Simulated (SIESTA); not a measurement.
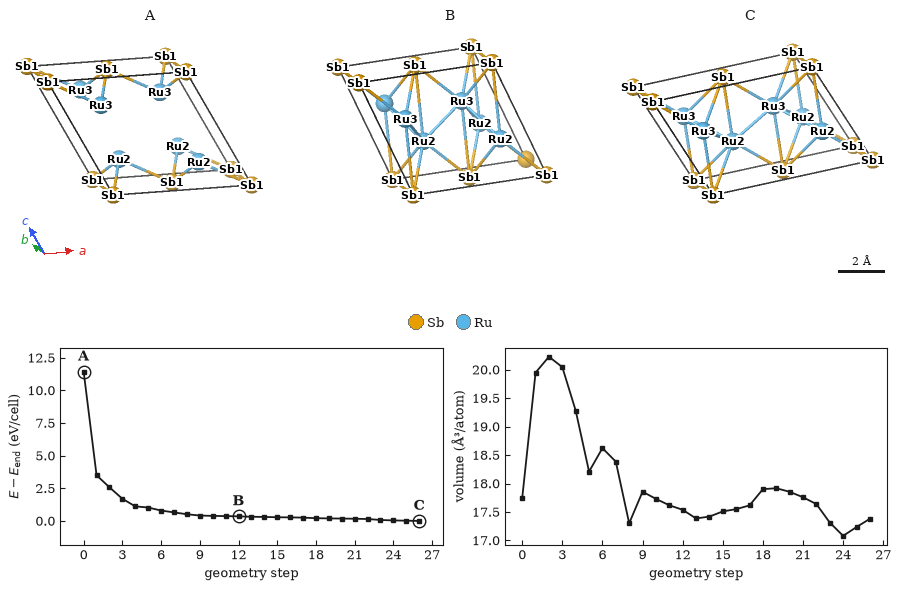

Frames of a relaxation of solid SbRu2 (a generated structure, set up in C2/m), marked on the history of the run. A ball-and-stick model of the conventional cell (2 times the calculation's cell), seen from a free direction. Lengths and directions refer to the drawn axes.

The run lets cell and atoms move.

Theory: Kohn-Sham DFT of a periodic cell, PBEsol, PseudoDojo 0.4 standard, converted to PSML (SIESTA 5.4.2).

The input:
```python
from ase.io import read
from ase.calculators.siesta import Siesta
from ase.units import Ry, GPa
from ase.optimize import BFGS
from ase.filters import FrechetCellFilter

atoms = read("POSCAR")

fdf = {
    'SCFMustConverge': False,
    'OccupationFunction': 'FD',
    'ElectronicTemperature': '0.05 eV',
    'MaxSCFIterations': '120',
    'SCF.Mixer.Method': 'Pulay',
    'SCF.Mixer.Weight': '0.25',
    'SCF.Mixer.History': '8',
    'SCF.DM.Tolerance': '5.0e-05',
    'SCF.H.Tolerance': '1.0e-03 eV',
    'WriteForces': 'true',
    'Charge.Mulliken': 'end',
}
calc = Siesta(
    label="SbRu2",
    command="siesta < PREFIX.fdf > PREFIX.out",
    pseudo_path="pseudos",
    pseudo_qualifier="",
    xc=('GGA', 'PBEsol'),
    basis_set="DZP",
    mesh_cutoff=800 * Ry,
    energy_shift=0.002 * Ry,
    kpts=[8, 8, 4],
    spin="non-polarized",
    fdf_arguments=fdf,
)
atoms.calc = calc

opt = BFGS(FrechetCellFilter(atoms), trajectory="relax.traj")
converged = opt.run(fmax=0.04, steps=40)
print("converged:", converged)
print("cell (A):", atoms.cell.cellpar().round(5))
print("scaled positions:")
print(atoms.get_scaled_positions().round(6))
print(f"energy = {atoms.get_potential_energy():.6f} eV")
free = atoms.get_potential_energy(force_consistent=True)
print(f"free energy = {free:.6f} eV")
print("forces (eV/A):")
print(atoms.get_forces(apply_constraint=False).round(6))
print("stress (GPa, Voigt order, tension positive):", (atoms.get_stress() / GPa).round(4))
```

Command:
```bash
python run.py
```

What happens along the run?

The run was cut off at its time limit before the relaxation converged, so the last structure is only a point on the way. The largest moves relative to the cell, 0.83 Å, are those of Ru2 and Ru3. Ru3 goes along [−2 0 −3]. Sb stays in place. Cell: a 6.433 → 7.488 Å (+16.4 %), b 3.075 → 2.893 Å (−5.9 %), c 6.183 → 5.275 Å (−14.7 %), β 119.5° → 114.1°. Volume −2.0 %. Among the contacts that change: Ru2–Ru3 2.885 → 4.867 Å, Sb1–Ru2 4.186 → 3.009 Å, Ru2–Ru3 (another image) 3.475 → 2.393 Å, Ru2–Ru3 (another image) 3.548 → 2.520 Å. New bonds form: Ru2–Ru3 (3.47 → 2.39 Å), Ru2–Ru3 (3.55 → 2.52 Å). Bond angles that change, for instance: Sb1–Ru2–Sb1 93.6° → 61.5°. The space group stays C2/m (No. 12). After 26 geometry steps the energy has fallen by 11.436 eV per cell of the calculation. The largest force component goes from 17 to 0.11 eV/Å. The pressure goes from 103.52 to 1.49 GPa. From step 0 to 12: Ru atoms move most (0.73 Å), volume −1.1 %, energy −11.083 eV per cell of the calculation. From step 12 to 26: Ru atoms move most (0.19 Å), volume −0.9 %, energy −0.353 eV per cell of the calculation.

Time and hardware: the SIESTA run behind this (3 atoms in its input, 3 SCF iterations) was stopped at its time limit after 42 min of wall time on one thread of Arm Neoverse V2. The host was shared with other jobs, which can slow a run.
